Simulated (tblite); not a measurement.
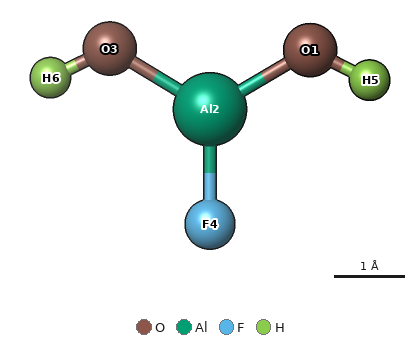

Fig. 1: The structure as given in the input (ball-and-stick view, seen on its broad side; atoms are numbered from 1 in the order of the input). Sticks mark near contacts. Bond lengths as drawn: Al–F 1.65 Å, Al–O 1.68 Å and H–O 0.96 Å.

**Geometry relaxation, with input and output: AlH₂O₂F**

AlH₂O₂F, computed with GFN2-xTB, R-SCC (tblite 0.8.0).

The geometry comes from this level: PBE0-D4/def2-TZVP.

**Input file (calc.py)**
```python
# GFN2-xTB geometry optimisation with ASE
import json
import numpy as np
from ase import Atoms
from tblite.ase import TBLite
from ase.units import kJ, mol as mol_
from ase.units import Debye
from ase.optimize import LBFGS

mol = Atoms(
    symbols=["O", "Al", "O", "F", "H", "H"],
    positions=[
        [-0.572600, 1.327600, -0.678800],
        [-0.045500, -0.145500, -0.067500],
        [1.058000, -0.139600, 1.199000],
        [-0.598500, -1.564400, -0.695900],
        [-1.198300, 1.397500, -1.397100],
        [1.399100, -0.939600, 1.594000],
    ],
)
start = mol.get_positions()

mol.calc = TBLite(method="GFN2-xTB", charge=0, verbosity=0)
opt = LBFGS(mol, trajectory="opt.traj", logfile="-")
done = opt.run(fmax=0.05, steps=300)
print("converged:", done, "after", opt.nsteps, "steps")
print(f"E: {mol.get_potential_energy() / (kJ / mol_):.6f} kJ/mol")
print(f"Dipole: {np.linalg.norm(mol.get_dipole_moment()) / Debye:.4f} D")
for a, q in zip(mol, mol.get_charges()):
    print(f"{a.symbol}{a.index + 1} {q:+.4f}")
print("Final positions (angstrom):")
for a in mol:
    print(f"{a.symbol:<2} {a.x:12.6f} {a.y:12.6f} {a.z:12.6f}")
print(f"largest displacement {np.linalg.norm(mol.positions - start, axis=1).max():.4f} angstrom")
json.dump(dict(energy=mol.get_potential_energy(), forces=mol.get_forces().tolist(), dipole=mol.get_dipole_moment().tolist(), charges=mol.get_charges().tolist(),
               symbols=mol.get_chemical_symbols(), start=start.tolist(), final=mol.positions.tolist(), success=bool(done)), open("results.json", "w"))
```

Hardware: 1 thread of Intel Xeon @ 2.50GHz (Skylake/Cascade Lake), 189 GiB of memory available, shared host.

Run as:
```bash
python calc.py
```

**Log**
```
Step     Time          Energy          fmax
LBFGS:    0 19:46:33     -412.221085        1.039257
LBFGS:    1 19:46:33     -412.243159        0.399695
LBFGS:    2 19:46:33     -412.251358        0.248516
LBFGS:    3 19:46:33     -412.254994        0.239650
LBFGS:    4 19:46:33     -412.258799        0.193519
LBFGS:    5 19:46:33     -412.261564        0.260998
LBFGS:    6 19:46:33     -412.266768        0.409872
LBFGS:    7 19:46:33     -412.271504        0.359639
LBFGS:    8 19:46:33     -412.273966        0.172888
LBFGS:    9 19:46:33     -412.274826        0.083754
LBFGS:   10 19:46:33     -412.275745        0.171512
LBFGS:   11 19:46:33     -412.277691        0.304930
LBFGS:   12 19:46:33     -412.281513        0.424731
LBFGS:   13 19:46:33     -412.286657        0.419870
LBFGS:   14 19:46:33     -412.290720        0.247218
LBFGS:   15 19:46:33     -412.291963        0.163636
LBFGS:   16 19:46:34     -412.292278        0.102126
LBFGS:   17 19:46:34     -412.292626        0.023801
converged: True after 17 steps
E: -39780.191251 kJ/mol
Dipole: 0.7527 D
O1 -0.4447
Al2 +0.4989
O3 -0.4447
F4 -0.2735
H5 +0.3320
H6 +0.3320
Final positions (angstrom):
O     -0.589470     1.220397    -0.697589
Al    -0.075754    -0.223237    -0.101926
O      1.004178    -0.213560     1.137607
F     -0.631282    -1.648514    -0.733141
H     -1.160240     1.594930    -1.354361
H      1.494768    -0.794016     1.703111
largest displacement 0.2056 angstrom
```

**Trajectory as extended XYZ (Å, eV, eV/Å), 18 frames, from step=0 to step=17**
```
6
Properties=species:S:1:pos:R:3:forces:R:3 step=0 energy=-412.22109
O    -0.5726    1.3276   -0.6788   -0.0265  -0.7183  -0.0274
Al   -0.0455   -0.1455   -0.0675    0.3495   0.8943   0.3976
O     1.0580   -0.1396    1.1990   -0.4023  -0.3812  -0.4602
F    -0.5985   -1.5644   -0.6959   -0.0672  -0.1726  -0.0765
H    -1.1983    1.3975   -1.3971    0.1007   0.1640   0.1148
H     1.3991   -0.9396    1.5940    0.0459   0.2136   0.0517
6
Properties=species:S:1:pos:R:3:forces:R:3 step=1 energy=-412.24316
O    -0.5730    1.3173   -0.6792   -0.0799  -0.3808  -0.0901
Al   -0.0405   -0.1327   -0.0618    0.0756   0.1935   0.0863
O     1.0522   -0.1451    1.1924   -0.1814  -0.2898  -0.2071
F    -0.5995   -1.5669   -0.6970    0.0620   0.1589   0.0703
H    -1.1969    1.3998   -1.3955    0.0617   0.1592   0.0701
H     1.3998   -0.9365    1.5947    0.0621   0.1589   0.0705
6
Properties=species:S:1:pos:R:3:forces:R:3 step=2 energy=-412.25136
O    -0.5749    1.3068   -0.6813   -0.0410  -0.1275  -0.0465
Al   -0.0379   -0.1260   -0.0588   -0.0611  -0.1558  -0.0692
O     1.0471   -0.1526    1.1865   -0.0537  -0.1158  -0.0612
F    -0.5982   -1.5637   -0.6956    0.0835   0.2140   0.0948
H    -1.1952    1.4039   -1.3936   -0.0467   0.1671  -0.0543
H     1.4013   -0.9324    1.5965    0.1190   0.0180   0.1364
6
Properties=species:S:1:pos:R:3:forces:R:3 step=3 energy=-412.25499
O    -0.5762    1.3000   -0.6828   -0.0701   0.0071  -0.0805
Al   -0.0376   -0.1253   -0.0585   -0.0807  -0.2062  -0.0916
O     1.0438   -0.1577    1.1827    0.0380  -0.0897   0.0439
F    -0.5964   -1.5591   -0.6935    0.0451   0.1156   0.0512
H    -1.1955    1.4086   -1.3939   -0.0488   0.1610  -0.0568
H     1.4041   -0.9305    1.5997    0.1165   0.0122   0.1337
6
Properties=species:S:1:pos:R:3:forces:R:3 step=4 energy=-412.25880
O    -0.5795    1.2922   -0.6866   -0.0460   0.0846  -0.0532
Al   -0.0385   -0.1275   -0.0595   -0.0380  -0.0972  -0.0431
O     1.0409   -0.1658    1.1795    0.0710  -0.0206   0.0816
F    -0.5939   -1.5526   -0.6907   -0.0372  -0.0956  -0.0423
H    -1.1965    1.4174   -1.3951   -0.0757   0.1551  -0.0875
H     1.4097   -0.9277    1.6061    0.1259  -0.0263   0.1446
6
Properties=species:S:1:pos:R:3:forces:R:3 step=5 energy=-412.26156
O    -0.5825    1.2878   -0.6900   -0.0581   0.1017  -0.0671
Al   -0.0395   -0.1301   -0.0606    0.0036   0.0091   0.0042
O     1.0398   -0.1719    1.1782    0.0865  -0.0285   0.0994
F    -0.5929   -1.5501   -0.6896   -0.0876  -0.2248  -0.0996
H    -1.1987    1.4264   -1.3977   -0.0444   0.1362  -0.0516
H     1.4160   -0.9262    1.6133    0.1000   0.0063   0.1147
6
Properties=species:S:1:pos:R:3:forces:R:3 step=6 energy=-412.26677
O    -0.5898    1.2809   -0.6984   -0.0354   0.0699  -0.0409
Al   -0.0413   -0.1347   -0.0627    0.0610   0.1557   0.0692
O     1.0393   -0.1850    1.1777    0.0572  -0.0137   0.0657
F    -0.5928   -1.5498   -0.6895   -0.1376  -0.3530  -0.1563
H    -1.2035    1.4474   -1.4034   -0.0013   0.0964  -0.0020
H     1.4304   -0.9226    1.6298    0.0562   0.0447   0.0643
6
Properties=species:S:1:pos:R:3:forces:R:3 step=7 energy=-412.27150
O    -0.5980    1.2749   -0.7077   -0.0217   0.0229  -0.0248
Al   -0.0426   -0.1381   -0.0641    0.0616   0.1570   0.0698
O     1.0398   -0.1988    1.1784    0.0234  -0.0179   0.0270
F    -0.5948   -1.5550   -0.6917   -0.1208  -0.3098  -0.1371
H    -1.2089    1.4711   -1.4096    0.0618   0.0440   0.0707
H     1.4467   -0.9183    1.6485   -0.0044   0.1037  -0.0055
6
Properties=species:S:1:pos:R:3:forces:R:3 step=8 energy=-412.27397
O    -0.6026    1.2729   -0.7130    0.0367  -0.0380   0.0425
Al   -0.0430   -0.1390   -0.0645    0.0176   0.0445   0.0197
O     1.0409   -0.2059    1.1796   -0.0398   0.0306  -0.0456
F    -0.5977   -1.5623   -0.6950   -0.0581  -0.1489  -0.0659
H    -1.2108    1.4847   -1.4119    0.0514   0.0293   0.0588
H     1.4554   -0.9144    1.6585   -0.0079   0.0826  -0.0094
6
Properties=species:S:1:pos:R:3:forces:R:3 step=9 energy=-412.27483
O    -0.6030    1.2722   -0.7134    0.0373  -0.0361   0.0431
Al   -0.0430   -0.1390   -0.0646   -0.0234  -0.0603  -0.0268
O     1.0406   -0.2067    1.1793   -0.0388   0.0324  -0.0446
F    -0.5994   -1.5668   -0.6970   -0.0170  -0.0436  -0.0193
H    -1.2105    1.4884   -1.4115    0.0525   0.0255   0.0601
H     1.4574   -0.9121    1.6608   -0.0105   0.0822  -0.0124
6
Properties=species:S:1:pos:R:3:forces:R:3 step=10 energy=-412.27574
O    -0.6023    1.2712   -0.7126    0.0425  -0.0333   0.0490
Al   -0.0435   -0.1404   -0.0652   -0.0576  -0.1476  -0.0656
O     1.0397   -0.2063    1.1783   -0.0397   0.0406  -0.0456
F    -0.6014   -1.5718   -0.6992    0.0169   0.0433   0.0192
H    -1.2088    1.4916   -1.4096    0.0408   0.0289   0.0467
H     1.4585   -0.9084    1.6620   -0.0029   0.0682  -0.0037
6
Properties=species:S:1:pos:R:3:forces:R:3 step=11 energy=-412.27769
O    -0.6005    1.2674   -0.7106    0.0286  -0.0155   0.0329
Al   -0.0458   -0.1462   -0.0678   -0.1026  -0.2625  -0.1166
O     1.0367   -0.2057    1.1748   -0.0226   0.0308  -0.0260
F    -0.6055   -1.5823   -0.7038    0.0609   0.1561   0.0692
H    -1.2048    1.5012   -1.4050    0.0391   0.0264   0.0448
H     1.4620   -0.8984    1.6660   -0.0034   0.0646  -0.0042
6
Properties=species:S:1:pos:R:3:forces:R:3 step=12 energy=-412.28151
O    -0.5968    1.2581   -0.7063    0.0052   0.0025   0.0058
Al   -0.0520   -0.1622   -0.0748   -0.1431  -0.3655  -0.1622
O     1.0295   -0.2053    1.1666   -0.0007   0.0082  -0.0010
F    -0.6135   -1.6029   -0.7130    0.1081   0.2773   0.1227
H    -1.1951    1.5232   -1.3940    0.0370   0.0192   0.0424
H     1.4701   -0.8749    1.6752   -0.0065   0.0583  -0.0077
6
Properties=species:S:1:pos:R:3:forces:R:3 step=13 energy=-412.28666
O    -0.5914    1.2417   -0.6999   -0.0649   0.0341  -0.0750
Al   -0.0631   -0.1908   -0.0876   -0.1418  -0.3613  -0.1600
O     1.0174   -0.2059    1.1528    0.0513  -0.0700   0.0588
F    -0.6250   -1.6323   -0.7259    0.1264   0.3237   0.1432
H    -1.1790    1.5594   -1.3757    0.0770  -0.0194   0.0884
H     1.4833   -0.8361    1.6901   -0.0480   0.0929  -0.0554
6
Properties=species:S:1:pos:R:3:forces:R:3 step=14 energy=-412.29072
O    -0.5858    1.2294   -0.6934   -0.0128  -0.0354  -0.0150
Al   -0.0730   -0.2163   -0.0989   -0.0667  -0.1686  -0.0743
O     1.0076   -0.2043    1.1415   -0.0138  -0.0342  -0.0162
F    -0.6324   -1.6513   -0.7344    0.0832   0.2129   0.0940
H    -1.1627    1.5820   -1.3571    0.0027   0.0147   0.0031
H     1.4885   -0.8035    1.6959    0.0073   0.0106   0.0083
6
Properties=species:S:1:pos:R:3:forces:R:3 step=15 energy=-412.29196
O    -0.5871    1.2184   -0.6948   -0.1023   0.0485  -0.1181
Al   -0.0779   -0.2288   -0.1044   -0.0079  -0.0182  -0.0076
O     1.0019   -0.2113    1.1350    0.0776  -0.1132   0.0891
F    -0.6343   -1.6563   -0.7366    0.0194   0.0493   0.0216
H    -1.1575    1.6012   -1.3512    0.0901  -0.0583   0.1037
H     1.4971   -0.7873    1.7057   -0.0770   0.0920  -0.0887
6
Properties=species:S:1:pos:R:3:forces:R:3 step=16 energy=-412.29228
O    -0.5890    1.2212   -0.6970    0.0376  -0.0387   0.0429
Al   -0.0756   -0.2228   -0.1018    0.0339   0.0879   0.0395
O     1.0044   -0.2125    1.1379   -0.0403   0.0313  -0.0467
F    -0.6300   -1.6453   -0.7317   -0.0307  -0.0790  -0.0352
H    -1.1599    1.5909   -1.3539   -0.0425   0.0373  -0.0489
H     1.4923   -0.7955    1.7003    0.0420  -0.0387   0.0483
6
Properties=species:S:1:pos:R:3:forces:R:3 step=17 energy=-412.29263
O    -0.5895    1.2204   -0.6976   -0.0106  -0.0051  -0.0126
Al   -0.0757   -0.2232   -0.1019    0.0075   0.0205   0.0095
O     1.0042   -0.2136    1.1376    0.0025  -0.0168   0.0026
F    -0.6313   -1.6485   -0.7331   -0.0038  -0.0100  -0.0046
H    -1.1602    1.5949   -1.3544    0.0088  -0.0002   0.0101
H     1.4948   -0.7940    1.7031   -0.0044   0.0116  -0.0050
```

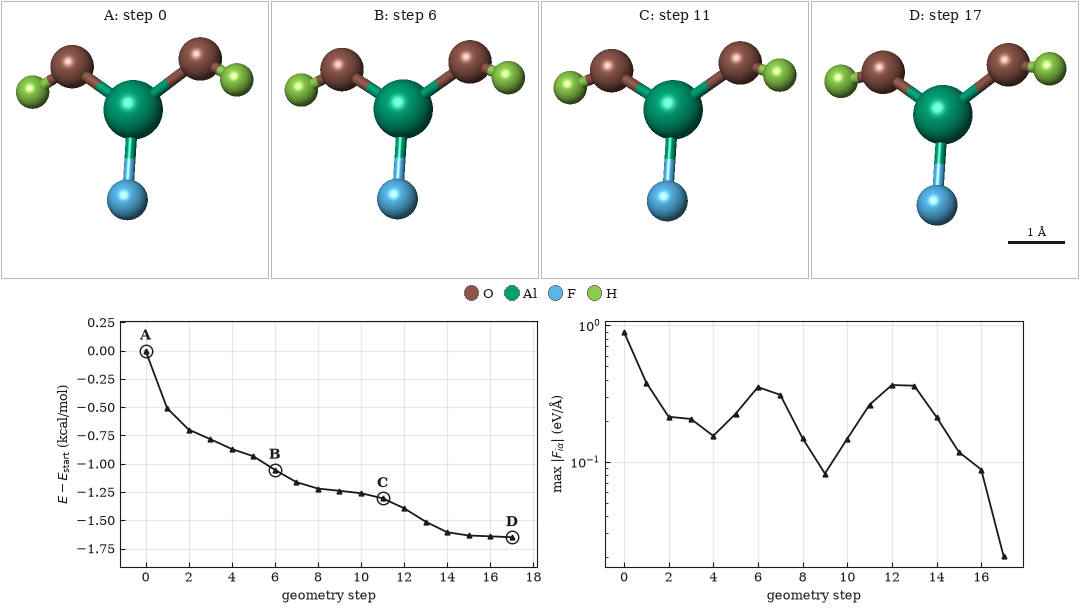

Fig. 2: Frames of the relaxation (ball-and-stick view, seen at a tilt) above the curves, on which the letters mark them (steps are counted from 0).

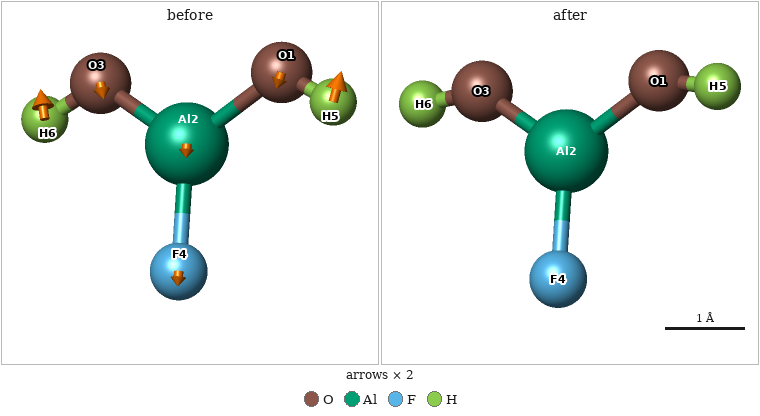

Fig. 3: Before (left) and after (right) the relaxation, at one scale (ball-and-stick view, seen at a tilt). The orange arrows give the displacements, magnified 2 times. Over 17 geometry steps the energy falls by 1.65 kcal/mol. Largest force component: 0.89 eV/Å at the start, 0.02 eV/Å at the end. The largest moves after the best rigid fit, 0.21 Å, are those of H5 and H6. Largest moves by element: H 0.21 Å, O 0.11 Å, F 0.10 Å, Al 0.09 Å. Among the contacts that change: Al2–O3 1.680 → 1.644 Å, O1–H5 0.955 → 0.947 Å, Al2–F4 1.647 → 1.655 Å. Among the angles that change: Al2–O1–H5 122.9° → 141.9°. (Atoms are counted from 1 in the order of the input.)

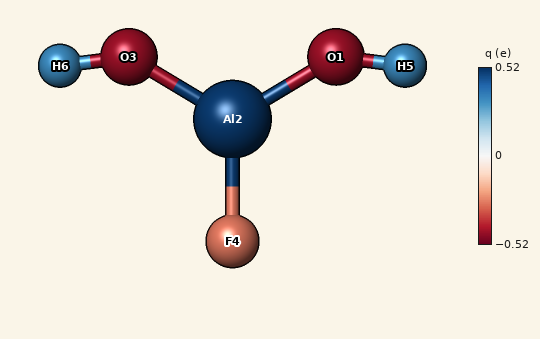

Fig. 4: Mulliken charges, as the colour of each atom (ball-and-stick view, seen on its broad side; atoms are numbered from 1 in the order of the input). By element: O −0.44, Al +0.50, F −0.27 and H +0.33 e.

**Summary**

| quantity | value |
| --- | --- |
| outcome | converged |
| total energy | −15.151475 hartree |
| largest force | 0.024 eV/Å |
| dipole moment | 0.75 D |
| wall time | 1.6 s |
| peak memory | 0.11 GiB |

Settings chosen away from the usual ones: optimiser.
